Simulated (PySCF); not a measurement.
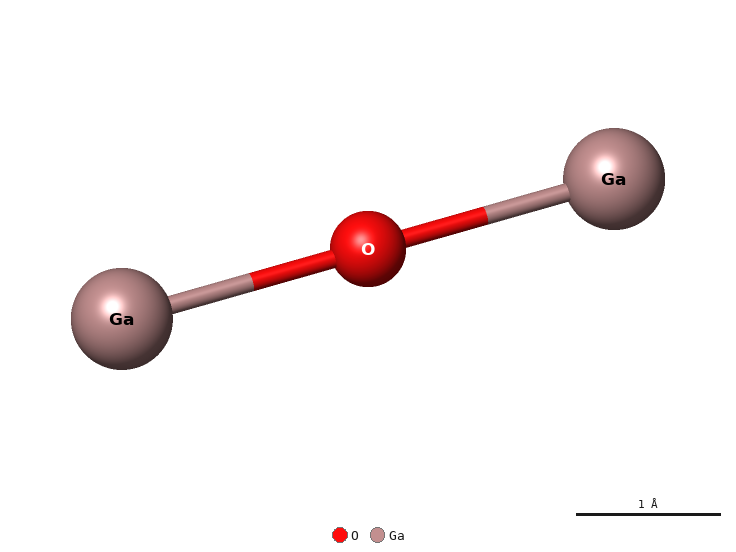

A ball-and-stick model of a molecule.

The geometry was computed by an optimisation with PBE/def2-TZVP.

> What is the molecular formula?

Ga2O, 3 atoms: 2 gallium and 1 oxygen.

> How many bonds of each kind are drawn?

2 Ga–O. Sticks follow a distance rule.

More results for the same structure follow; atom numbers are the same in all pictures, views and colours differ.

**Geometry**

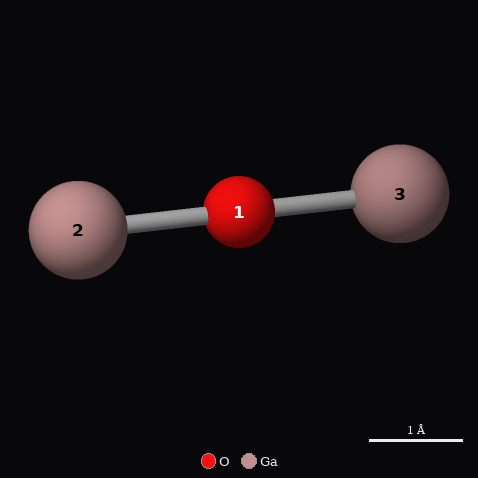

Numbered structure.

Which atoms are bonded, and how long are the bonds?

| bond | length (Å) |
| --- | --- |
| O1–Ga2 | 1.826 |
| O1–Ga3 | 1.826 |

**Vibrations**

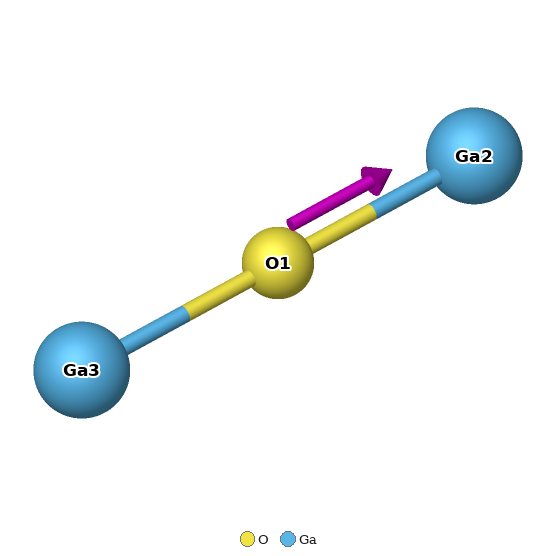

The arrows show one normal mode. Harmonic vibrations computed with RKS-based PBE, O def2-TZVP, Ga def2-TZVP; non-relativistic; density fitting (PySCF 2.14.0) at a stationary point of the same level.

> Describe the motion.

Mostly out-of-phase stretching of 2 Ga–O bonds.

> Estimate its harmonic wavenumber.

797 cm⁻¹, symmetry σu+ in D∞h, infrared intensity 661 km/mol; it is mode 4 of 4 counted from the lowest.

**Charges**

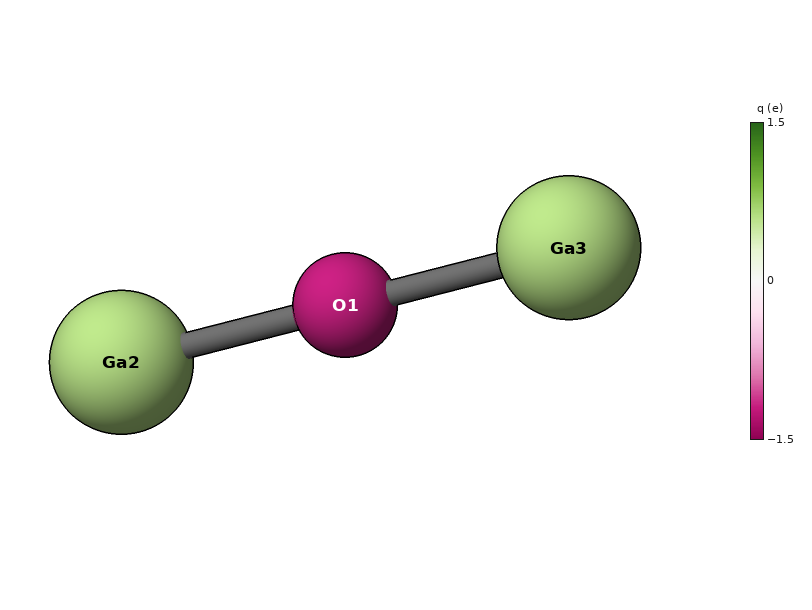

Atoms are coloured by their atomic polar tensor charges. Properties computed with RKS-based PBE, O def2-TZVP, Ga def2-TZVP; non-relativistic; density fitting (PySCF 2.14.0).

List the atomic polar tensor charges.

| atom | value (e) |
| --- | --- |
| O1 | −1.18 |
| Ga2 | 0.59 |
| Ga3 | 0.59 |

**Thermal motion**

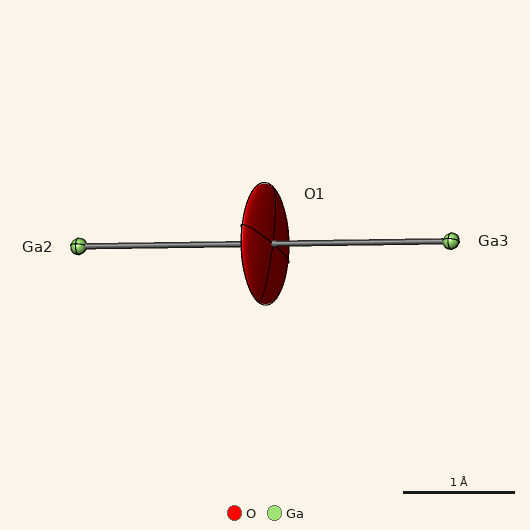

Displacement ellipsoids at the 50 % level, from the internal vibrations of the free molecule (harmonic, no overall translation or rotation; no half-axis is drawn under 0.075 Å). Vibrations computed with RKS-based PBE, O def2-TZVP, Ga def2-TZVP; non-relativistic; density fitting (PySCF 2.14.0). Temperature: 298 K.

> Which atom has the largest mean-square displacement?

O1, with U_eq = 0.0847 Å².

Give the displacement parameters, one line for each set of equivalent atoms.

```csv
atom,U_eq (Å²),rms amplitudes (Å)
O1,0.0847,"0.035, 0.356, 0.356"
"Ga2, Ga3",0.0014,"0.028, 0.041, 0.041"
```

Time and hardware: the PySCF run behind this (3 atoms in its input) took 12 s (wall time) on 4 threads of Arm Neoverse V2. The host was shared, so the time is rough.
